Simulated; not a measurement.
# blue phosphorene 3 layers, AA': dipole of the cell against applied field, fitted and tested on a withheld row

System: blue phosphorene 3 layers, AA', 6 P in the cell. Cell as run: a = 3.249, b = 3.249, c = 29.560 Å, angles 90.0, 90.0, 120.0°, 6 atoms. From the study “3-layer blue phosphorene (AA') in a perpendicular field”.

Method: plane-wave DFT, PBE-D3(BJ), built-in PAW; response to a field along the normal, atoms held. The program's warnings: xc potential rough in thin density. Semilocal functionals give gaps that are too small, and excitons are not included.

Results; the value marked ? is withheld:

```
applied field (V/Å)  dipole of the cell (e·Å)
               -0.1                   -0.0574
                  0                    0.0000
                0.1                    0.0574
                0.2                         ?
                0.3                    0.1724
```

Q: Fit the rows given and predict the dipole of the cell at applied field = 0.2 V/Å.

**Law.** In a weak field the induced dipole is proportional to the field, so the points should lie on a straight line whose intercept is the permanent dipole. In symbols, p = c0 + c1 F, with dipole of the cell in e·Å.

**Fit.** Least squares on 4 rows: the means are 0.075 for F and 0.0431 for the value; the sums about the means are Sxx = 0.0875 and Sxy = 0.05027. So c1 = Sxy/Sxx = 0.574514 and c0 = 0.0431 − c1 × 0.075 = 1.1429e-5.

```
applied field (V/Å)  computed       fit  computed − fit
               -0.1   -0.0574  -0.05744         0.00004
                  0    0.0000   0.00001        -0.00001
                0.1    0.0574   0.05746        -0.00006
                0.3    0.1724   0.17237         0.00003
```

The slope, 0.575 e Å²/V, is the response of the cell; times 14.40 eV Å it is a polarisability volume α of 8.27 Å³. Over the cell's area of 9.141 Å², 4πα/A = 11.4 Å, which in a slab model is d (1 − 1/ε).

**Prediction.** At applied field = 0.2 V/Å the law predicts 0.11491 e·Å. The computed value is 0.1148 e·Å, 0.00011 below the prediction (0.1 % of it). The row lies between fitted rows, so this is an interpolation. The miss is 2.8 times the rms residual of the fit, 0.00004.

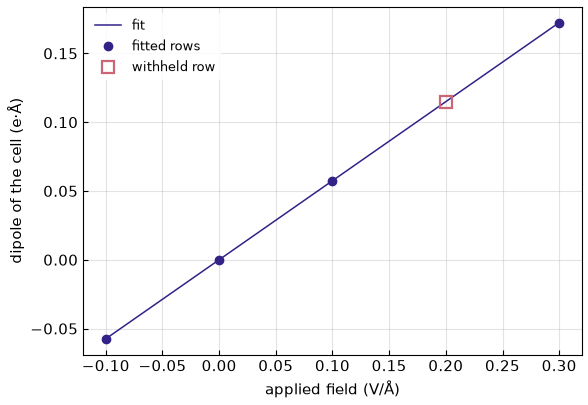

The rows, the fitted law and the withheld row.

Wall times in the study that this comes from, which may hold more runs than are used here (PBE-D3(BJ), P, 6 atoms, k-mesh 18×18×1, cutoff 420 eV), all on 2 threads of AMD EPYC (Zen 3), shared host:

| run | runs | wall time |
| --- | --- | --- |
| SCF, bands and DOS | 1 | 37 s |
| SCF and bands | 4 | 33 to 44 s each |

[Logs are printed without paths, hosts, clocks, repeated set-up lines and the standing remarks that a program may print on its own settings, such as how far it seeks lower states.]

[Hosts, paths, dates, database ids (printed as entryN), source tags and the programs' standing remarks are cut or masked in the printed files.]

[Maps of the electrostatic potential energy from the program leave out the sawtooth potential of an applied field or a dipole correction, so their vacuum need not be flat; planar profiles and work functions include it.]
